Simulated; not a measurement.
# W(110) / 6.0 Å vacuum / W(110) under bias, part 2 of 2

How does W(110) / 6.0 Å vacuum / W(110) conduct as the bias rises, and where does the voltage fall?

unnamed code; plane-wave DFT, PBE, PAW files; density and current solved under bias between two reservoirs (Landauer), atoms on ideal sites; PAW set soft_1 (the session's first sound run).

So far. Step 2 (The bias sweep): The biased cycles converged, and the potential of a lead differs from one period to the next by at most 87 meV, more than the few hundredths of an eV wanted.

### 4. The same junction, with changed settings: output.current_voltage.temperature = 1000.0

A repeat with a changed input, to see how far the result depends on it.

This step: plane-wave DFT, PBE, PAW files; density and current solved under bias between two reservoirs (Landauer), atoms on ideal sites; changed: output.current_voltage.temperature = 1000.0; PAW set soft_1.

File input.yaml:

```yaml
crystal:
  lattice:
    - [1.5824, -2.2378515411, 0.0]
    - [1.5824, 2.2378515411, 0.0]
    - [0.0, 0.0, 64.757030822]
  atoms:
    - { symbol: W, position: [0.0, 0.0, 0.1080963706] }
    - { symbol: W, position: [0.5, 0.5, 0.1426540319] }
    - { symbol: W, position: [0.0, 0.0, 0.1772116933] }
    - { symbol: W, position: [0.5, 0.5, 0.2117693546] }
    - { symbol: W, position: [0.0, 0.0, 0.246327016] }
    - { symbol: W, position: [0.5, 0.5, 0.2808846773] }
    - { symbol: W, position: [0.0, 0.0, 0.3154423387] }
    - { symbol: W, position: [0.5, 0.5, 0.35] }
    - { symbol: W, position: [0.0, 0.0, 0.3845576613] }
    - { symbol: W, position: [0.5, 0.5, 0.4191153227] }
    - { symbol: W, position: [0.0, 0.0, 0.453672984] }
    - { symbol: W, position: [0.0, 0.0, 0.546327016] }
    - { symbol: W, position: [0.5, 0.5, 0.5808846773] }
    - { symbol: W, position: [0.0, 0.0, 0.6154423387] }
    - { symbol: W, position: [0.5, 0.5, 0.65] }
    - { symbol: W, position: [0.0, 0.0, 0.6845576613] }
    - { symbol: W, position: [0.5, 0.5, 0.7191153227] }
    - { symbol: W, position: [0.0, 0.0, 0.753672984] }
    - { symbol: W, position: [0.5, 0.5, 0.7882306454] }
    - { symbol: W, position: [0.0, 0.0, 0.8227883067] }
    - { symbol: W, position: [0.5, 0.5, 0.8573459681] }
    - { symbol: W, position: [0.0, 0.0, 0.8919036294] }
kpoints:
  mp_grid: { grid: [7, 7, 1] }
hamiltonian:
  xc: pbe
  pseudopotentials: { kind: paw, paw: { folder: soft_1 } }
scf:
  occupations: { method: fermi_dirac, width: 0.1 }
  max_iter: 80
output:
  current_voltage:
    leads: [[4, 6], [15, 17]]
    bias: [0.3, 0.6, 1.0, 1.5, 2.0]
    kmesh: [16, 16]
    de: 0.036
    electrode_ends: [10, 11]
    temperature: 1000.0
  write_potential: true
  write_density: true
  volumetric_format: npy
```

Started as:

```sh
> dft run input.yaml --threads 4 --pin off --max-ram 15360MiB --backend cpu --events-out ev --progress --plain --runs-dir out
```

Numbers of over 12 decimals in the logs are rounded to 6 here.

Output:

```text
[...]
Crystal: 22 atoms, lattice volume = 458.632 Å³
Basis set: ecut = 420 eV, 9091 PW (Γ)
Bands: 185, of which v1, the nominal top of the filled ones, is band 154 counted from 1 (153 counted from 0)
Symmetry: 8 space group operations
[...]
k-points: 16 of 49
[...]
SCF iter   1: F=—  HF=-228490.621339 eV  |F-HF|=—  |Δ(HF+E_count)|=         —  Δρ=5.78e-2  dr2=1.29e2  ethr=3.10e-3  ⟨swp⟩=8.2  Hψ=13348  notcnv=0
[...]
SCF iter  10: F=-228484.174892 eV  HF=-228484.174892 eV  |F-HF|=1.52e-8  |Δ(HF+E_count)|=   2.49e-7  Δρ=2.80e-6  dr2=6.44e-8  ethr=3.25e-11  ⟨swp⟩=13.4  Hψ=11916  notcnv=0
SCF 1 converged in 10 iterations: F = -228484.174892 eV  dr2 = 6.44e-8
[...]
bias +0 V, iteration  1: dr2 9.43e-3 eV, mean Fermi level 15.9612 eV
bias +0 V, iteration  2: dr2 5.67e-4 eV, mean Fermi level 15.9638 eV
bias +0 V, iteration  3: dr2 1.10e-4 eV, mean Fermi level 15.9635 eV
bias +0 V, iteration  4: dr2 2.05e-6 eV, mean Fermi level 15.9637 eV
bias +0 V, iteration  5: dr2 1.98e-7 eV, mean Fermi level 15.9638 eV
bias +0 V, iteration  6: dr2 2.70e-8 eV, mean Fermi level 15.9639 eV
bias +0.3 V, iteration  1: dr2 9.28e1 eV, mean Fermi level 15.9585 eV
bias +0.3 V, iteration  2: dr2 9.46e0 eV, mean Fermi level 15.9657 eV
bias +0.3 V, iteration  3: dr2 5.85e-1 eV, mean Fermi level 15.9649 eV
bias +0.3 V, iteration  4: dr2 3.45e-3 eV, mean Fermi level 15.9651 eV
bias +0.3 V, iteration  5: dr2 4.90e-5 eV, mean Fermi level 15.9652 eV
bias +0.3 V, iteration  6: dr2 5.59e-6 eV, mean Fermi level 15.9653 eV
bias +0.3 V, iteration  7: dr2 2.16e-7 eV, mean Fermi level 15.9653 eV
bias +0.3 V, iteration  8: dr2 3.69e-8 eV, mean Fermi level 15.9653 eV
bias +0.6 V, iteration  1: dr2 5.21e-3 eV, mean Fermi level 15.9667 eV
bias +0.6 V, iteration  2: dr2 3.64e-4 eV, mean Fermi level 15.9666 eV
bias +0.6 V, iteration  3: dr2 5.96e-6 eV, mean Fermi level 15.9665 eV
bias +0.6 V, iteration  4: dr2 7.23e-7 eV, mean Fermi level 15.9665 eV
bias +0.6 V, iteration  5: dr2 2.01e-7 eV, mean Fermi level 15.9665 eV
bias +0.6 V, iteration  6: dr2 3.27e-8 eV, mean Fermi level 15.9665 eV
bias +1 V, iteration  1: dr2 1.67e-2 eV, mean Fermi level 15.9673 eV
bias +1 V, iteration  2: dr2 3.81e-4 eV, mean Fermi level 15.9677 eV
bias +1 V, iteration  3: dr2 7.10e-5 eV, mean Fermi level 15.9676 eV
bias +1 V, iteration  4: dr2 8.62e-6 eV, mean Fermi level 15.9675 eV
bias +1 V, iteration  5: dr2 1.07e-6 eV, mean Fermi level 15.9675 eV
bias +1 V, iteration  6: dr2 1.68e-7 eV, mean Fermi level 15.9675 eV
bias +1 V, iteration  7: dr2 4.09e-8 eV, mean Fermi level 15.9675 eV
bias +1.5 V, iteration  1: dr2 2.15e-2 eV, mean Fermi level 15.9701 eV
bias +1.5 V, iteration  2: dr2 3.46e-3 eV, mean Fermi level 15.9710 eV
bias +1.5 V, iteration  3: dr2 3.66e-4 eV, mean Fermi level 15.9709 eV
bias +1.5 V, iteration  4: dr2 1.64e-4 eV, mean Fermi level 15.9709 eV
bias +1.5 V, iteration  5: dr2 1.55e-5 eV, mean Fermi level 15.9709 eV
bias +1.5 V, iteration  6: dr2 4.32e-7 eV, mean Fermi level 15.9709 eV
bias +1.5 V, iteration  7: dr2 7.18e-8 eV, mean Fermi level 15.9709 eV
bias +2 V, iteration  1: dr2 2.82e-2 eV, mean Fermi level 15.9719 eV
bias +2 V, iteration  2: dr2 5.92e-3 eV, mean Fermi level 15.9720 eV
bias +2 V, iteration  3: dr2 7.76e-4 eV, mean Fermi level 15.9723 eV
bias +2 V, iteration  4: dr2 3.64e-5 eV, mean Fermi level 15.9724 eV
bias +2 V, iteration  5: dr2 3.52e-6 eV, mean Fermi level 15.9724 eV
bias +2 V, iteration  6: dr2 5.19e-7 eV, mean Fermi level 15.9724 eV
bias +2 V, iteration  7: dr2 1.80e-7 eV, mean Fermi level 15.9724 eV
bias +2 V, iteration  8: dr2 2.08e-8 eV, mean Fermi level 15.9724 eV
transmission: 264 of 2628 steps passed
transmission: 526 of 2628 steps passed
[...]
transmission: 2774 of 2774 steps passed
[...]
SCF converged after 10 iterations
Free energy (F): -228484.174892 eV
[...]
Internal energy: -228483.699188 eV  (E = F + TS)
E sigma→0 (E₀):  -228483.937040 eV
Entropy (-TS):   -0.475704 eV (-21.623 meV/atom)
Fermi energy:    15.960328 eV
[...]
--- Band table (eV; the first three rows and the last of 16) ---
  k-point 0: bands = [... 150 lower, 15.0291, 15.0291, 15.0572, 15.1534, 15.4688, 15.4689, 15.6839, 15.8272, ... 27 higher]
  k-point 1: bands = [... 150 lower, 15.1533, 15.1700, 15.2384, 15.2397, 15.4150, 15.4843, 15.5239, 15.6130, ... 27 higher]
  k-point 2: bands = [... 150 lower, 14.5893, 14.6339, 14.6339, 14.6725, 16.9844, 17.0919, 17.0923, 17.1754, ... 27 higher]
  k-point 15: bands = [... 150 lower, 16.6533, 16.6737, 16.8250, 16.8285, 16.9341, 16.9473, 17.3257, 17.3304, ... 27 higher]
--- Current–voltage curve ---
[...]
electrodes : end at 29.38 and 35.38 Å
  density    : 354 bands, filled at a thermal energy of 1.000e-1 eV; current at 1000 K
[...]
At 0 V the conductance is 5.3349e-6 S, 7.5326e13 S/m².
```

Run time: 38 min. Hardware: 4 threads of Arm Neoverse V1, shared host; peak memory 5.4 GiB; 2.3 h of CPU time.

Numbers from this step:

```yaml
conductance_at_0_v: 7.53e13 S/m²
conductance_at_0_v_per_cell: 0.06885 G₀
current_at_0p3_v: 1.01e-6 A
current_at_0p6_v: 1.56e-6 A
current_at_1_v: 1.82e-6 A
current_at_1p5_v: 2.18e-6 A
current_at_2_v: 2.94e-6 A
i_v_at_the_lowest_positive_bias_per_cell: 0.04342 G₀
```

Cell area 7.082 Å². Table of current through one cell, I by bias:

```tsv
bias (V)	current through one cell, I (μA)
0.000	0
0.300	1.01
0.600	1.56
1.000	1.82
1.500	2.18
2.000	2.94
```

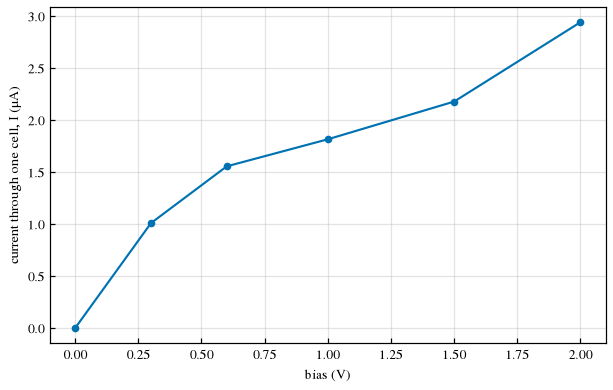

Current through one cell, I against bias.

Curves for up to five of the biases; the window between the two Fermi levels is ±V/2. The transmission per spin, zone mean by energy, zero at the mean Fermi level; read off at these points:

```tsv
energy (eV)	0 V	0.3 V	0.6 V	1.5 V	2 V
-1.50	-	-	-	0.00207	0.00363
-1.00	-	0.0186	0.0126	0.0331	0.0183
-0.68	0.0212	0.0248	0.0266	0.0437	0.0326
-0.50	0.0455	0.0420	0.0204	0.0204	0.0250
-0.36	0.0801	0.0434	0.0265	0.0142	0.0152
-0.22	0.0551	0.0480	0.0461	0.0101	0.00986
-0.18	0.0658	0.0550	0.0393	0.00963	0.0124
-0.14	0.0652	0.0505	0.0384	0.00860	0.0115
0.00	0.0945	0.0373	0.0437	0.00733	0.00857
0.14	0.0718	0.0530	0.0212	0.0206	0.00731
0.50	0.0341	0.0267	0.0276	0.0156	0.0211
0.61	0.0576	0.0256	0.0206	0.0149	0.0184
0.79	0.0570	0.0250	0.0184	0.0223	0.0180
1.00	-	0.0237	0.0340	0.0181	0.0220
1.50	-	-	-	0.0200	0.0128
```

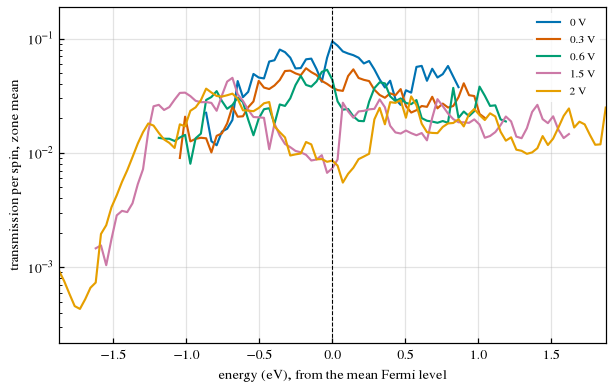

Transmission per spin, zone mean against energy.

Table of open channels of the leads at 0 V, zone mean by energy, zero at the Fermi level:

```tsv
energy (eV)	channels left	channels right
-0.864	0.867	0.867
-0.756	0.852	0.852
-0.648	0.922	0.922
-0.576	0.875	0.875
-0.468	0.766	0.766
-0.360	0.672	0.672
-0.252	0.672	0.672
-0.144	0.688	0.688
-0.036	0.820	0.820
0.000	0.859	0.859
0.036	0.891	0.891
0.144	0.992	0.992
0.252	1.10	1.10
0.360	1.11	1.11
0.468	1.22	1.22
0.576	1.23	1.23
0.648	1.36	1.36
0.756	1.46	1.46
0.864	1.37	1.37
```

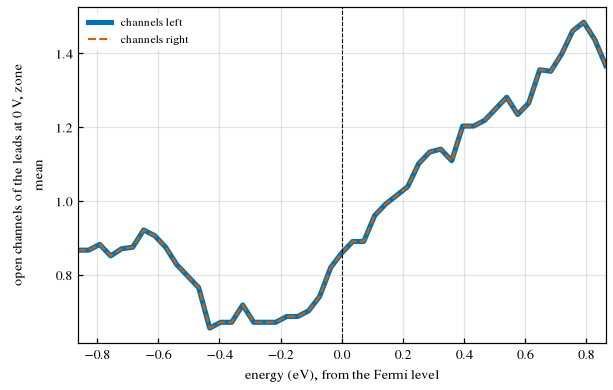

Open channels of the leads at 0 V, zone mean, plotted against energy.

The Hartree potential energy less that at 0 V, planar mean by z:

```tsv
z (Å)	0.3 V (eV)	0.6 V (eV)	1 V (eV)	1.5 V (eV)	2 V (eV)
10	0.151	0.303	0.504	0.758	1.01
20	0.146	0.293	0.491	0.740	0.983
30	0.141	0.281	0.462	0.677	0.908
40	-0.144	-0.290	-0.484	-0.723	-0.959
50	-0.146	-0.294	-0.492	-0.738	-0.985
60	-0.135	-0.270	-0.450	-0.678	-0.906
```

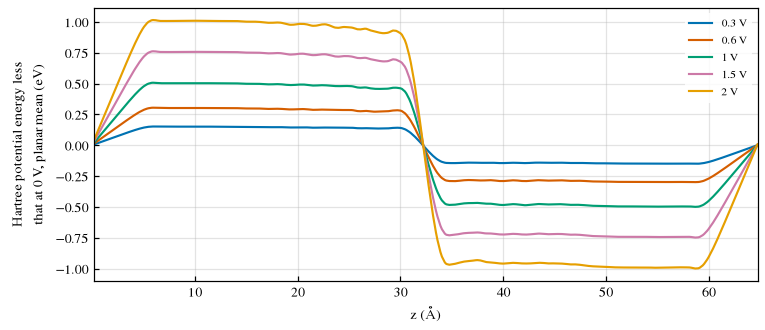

Hartree potential energy less that at 0 V, planar mean against z.

With the changed settings the conductance at 0 V moves by -15 % from the earlier run's 8.8e13 S/m².

### 5. Outcome

```
conductance at 0 V       : 8.8e13 S/m²
current density at 0.3 V : 1.41e13 A/m²
current density at 0.6 V : 2.24e13 A/m²
current density at 1 V   : 2.51e13 A/m²
current density at 1.5 V : 3.10e13 A/m²
current density at 2 V   : 4.23e13 A/m²
voltage drop at 2 V      : 1.93 V
```

The junction passes 4.2e13 A/m² at 2 V and has a conductance of 8.8e13 S/m² at 0 V. With 0.081 G0 per surface cell the junction lies between tunnelling and contact. 96.5 % of the bias falls between the cuts in the two leads at 2 V, the rest at the reservoirs. I/V changes by a factor of 0.45 from 0.3 to 2 V: the curve is sublinear. I/V reads 1, 0.80, 0.54, 0.44 and 0.45 of its value at 0.3 V along the sweep, and the conductance at 0 V is 1.9 of it. The conductance at 0 V is 1.9 times I/V at 0.3 V: the 0 V transmission averaged over ±0.15 eV is 0.070; the step from there to 0.043 is the change of the transmission under bias. At such a bias the atoms are still frozen at their places and the functional is that of the ground state; both are approximations. The leads' potential fails to repeat by up to 87 meV, more than the few hundredths of an eV wanted. On every other k-point the current differs by up to 19 % (at 0.6 V), so the mesh isn't converged. Spin-orbit coupling is left out, which matters for W.

[Logs are printed without paths, hosts, clocks, repeated set-up lines and the standing remarks that a program may print on its own settings, such as how far it seeks lower states.]

[Hosts, paths, dates, database ids (printed as entryN), source tags and the programs' standing remarks are cut or masked in the printed files.]
